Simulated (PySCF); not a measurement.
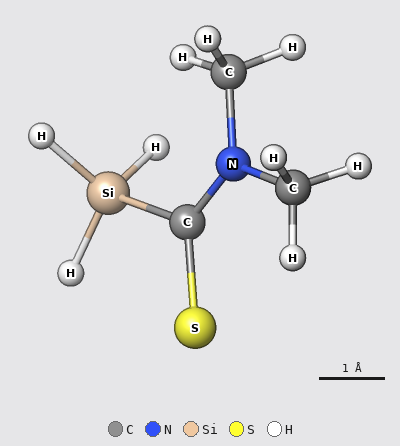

Fig. 1: The input geometry (ball-and-stick view, seen at a tilt).

**C3H9NSSi: NMR shielding calculation**

The run: NMR shielding calculation of C3H9NSSi. Method and program: GIAO PBE0/STO-3G NMR shielding, non-relativistic, IEF-PCM dichloromethane (PySCF 2.14.0).

Some settings of this run were made unusual or wrong on purpose. The geometry comes from this level: GFN2-xTB.

**The input**
```
{"job": {"kind": "nmr", "xc": "PBE0", "basis": "STO-3G", "solvent": "dichloromethane", "pop": false}, "charge": 0, "multiplicity": 1}
C     -0.506709     0.993545     0.932799
N     -0.561582    -0.136858     0.043421
C     -1.874064    -0.729608    -0.062712
C      0.495507    -0.604329    -0.623319
Si     2.238947     0.153700    -0.503617
S      0.384092    -1.913081    -1.636113
H     -1.190335     1.773592     0.584868
H      0.498136     1.402350     0.982165
H     -0.816302     0.690936     1.937542
H     -2.207854    -1.079350     0.916706
H     -2.588641     0.005903    -0.438635
H     -1.827637    -1.572097    -0.750136
H      2.673576     0.087452     0.896011
H      2.161741     1.553680    -0.935093
H      3.116713    -0.617845    -1.365799
```

The first line tells a small driver script what to run in PySCF; the rest is the geometry in Å.

Hardware: 1 CPU thread, shared host.

Run as:
```bash
OMP_NUM_THREADS=1 python <driver script> task.json out
```

**Log**
```
coarse grid: 13152 points
cycle   1  E = -851.7728426326  dE =  3.771e-01  |g| = 3.295e-01  |ddm| = 4.811e+00
cycle   2  E = -851.6185087652  dE =  1.543e-01  |g| = 7.596e-01  |ddm| = 2.049e+00
cycle   3  E = -851.8347318017  dE = -2.162e-01  |g| = 4.628e-02  |ddm| = 1.244e+00
cycle   4  E = -851.8357107507  dE = -9.789e-04  |g| = 1.305e-02  |ddm| = 1.172e-01
cycle   5  E = -851.8357671358  dE = -5.639e-05  |g| = 3.079e-03  |ddm| = 2.197e-02
cycle   6  E = -851.8357695565  dE = -2.421e-06  |g| = 1.133e-03  |ddm| = 5.442e-03
final grid: 116640 points
cycle   7  E = -851.8070497898  dE =  3.143e-06  |g| = 6.472e-03  |ddm| = 1.772e-02
cycle   8  E = -851.8070119069  dE =  3.788e-05  |g| = 1.207e-02  |ddm| = 3.033e-02
cycle   9  E = -851.8070649309  dE = -5.302e-05  |g| = 8.798e-04  |ddm| = 2.042e-02
cycle  10  E = -851.8070651700  dE = -2.391e-07  |g| = 4.916e-05  |ddm| = 1.219e-03
cycle  11  E = -851.8070651704  dE = -4.200e-10  |g| = 3.157e-05  |ddm| = 9.913e-05
```

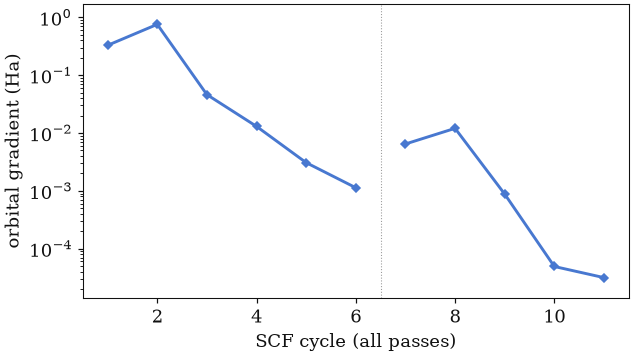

Fig. 2: Convergence of the self-consistent field: orbital gradient against the SCF cycle. The dotted line marks the change from a coarse to the final integration grid. The first 6 cycles use a coarse grid, the final grid takes over at cycle 7, and the field converges after 11 cycles in all.

```
converged SCF energy = -851.8070651704

GIAO shielding tensors (ppm)
atom      isotropic    diamagn.    paramagn.     s11        s22        s33       span
  0 C      193.805     247.092     -53.288    172.186    180.444    228.784     56.598
  1 N      220.129     312.695     -92.565    124.344    253.976    282.068    157.724
  2 C      201.515     245.289     -43.774    178.562    194.585    231.399     52.837
  3 C       73.882     255.712    -181.830    -84.453    125.158    180.942    265.394
  4 Si     601.355     869.899    -268.543    556.103    615.076    632.887     76.784
  5 S      -33.320    1047.101   -1080.421  -1021.769    132.477    789.332   1811.102
  6 H       30.293      31.454      -1.161     25.617     27.586     37.677     12.060
  7 H       30.547      33.785      -3.239     24.276     31.499     35.865     11.589
  8 H       30.295      31.459      -1.164     25.610     27.598     37.676     12.066
  9 H       30.859      30.521       0.338     25.591     28.180     38.807     13.215
 10 H       30.857      30.514       0.343     25.590     28.179     38.802     13.212
 11 H       29.073      30.940      -1.868     21.498     30.001     35.718     14.220
 12 H       30.742      32.046      -1.304     26.344     29.266     36.617     10.273
 13 H       30.742      32.043      -1.302     26.337     29.273     36.616     10.278
 14 H       30.739      31.001      -0.262     25.648     29.773     36.795     11.147
```

**Outcome**

```csv
quantity,value
outcome,converged
total energy,−851.807065 hartree
HOMO,−1.83 eV
LUMO,3.05 eV
dipole moment,3.73 D
"isotropic shielding, C",73.9 to 201.5 ppm
"isotropic shielding, N",220.1 ppm
"isotropic shielding, Si",601.4 ppm
"isotropic shielding, S",−33.3 ppm
"isotropic shielding, H",29.1 to 30.9 ppm
wall time,4 s
peak memory,0.45 GiB
```

Some settings of this run were drawn to be unusual or wrong. It converged; results that depend on the unusual settings are not reference values.

Hardware used: one thread of Intel Xeon Platinum 8488C. The machine was shared with other jobs.
